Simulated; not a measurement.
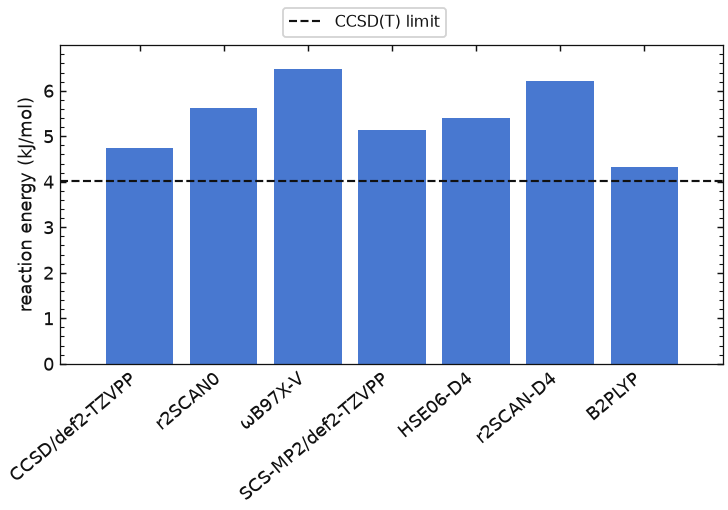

Electronic reaction energy of Si₂H₆SO₂ (O[SiH](O)S[SiH3]) + C₂H₆Se (CC[SeH]) → C₂H₈SeSi (CC[Se][SiH3]) + SiH₄SO₂ (O[SiH](O)S) (SMILES in brackets) at several levels (functionals in def2-TZVPP unless a basis is named), isolated molecules at PBE0-D4 triple-zeta geometries, minima by their frequencies, no zero-point or thermal terms. The line is frozen-core CCSD(T) at the basis limit (MP2 extrapolated from triple and quadruple zeta, plus CCSD(T) less MP2 in a smaller set). B2PLYP holds a correlation term that converges slowly with the basis, so part of the distance to the limit is basis error. No dispersion term is added to r2SCAN0 and B2PLYP. The distance of CCSD/def2-TZVPP and SCS-MP2/def2-TZVPP to the limit includes basis error.

### What do zero-point energy and temperature add?

Zero-point change −0.1 kJ/mol; at 298.15 K and 1 bar the CCSD(T) limit plus thermal terms gives an enthalpy of reaction of 4.2 and a free energy of 4.1 kJ/mol (harmonic PBE0-D4 modes, ideal gas).

### What range do the values span, the line included?

From 4.0 kJ/mol (CCSD(T) limit) to 6.5 kJ/mol (ωB97X-V).

Known limits of this run: no scalar relativity up to krypton; outer-core shells are correlated without core-valence functions, which makes the correlated values less sure; one conformer of each flexible molecule.
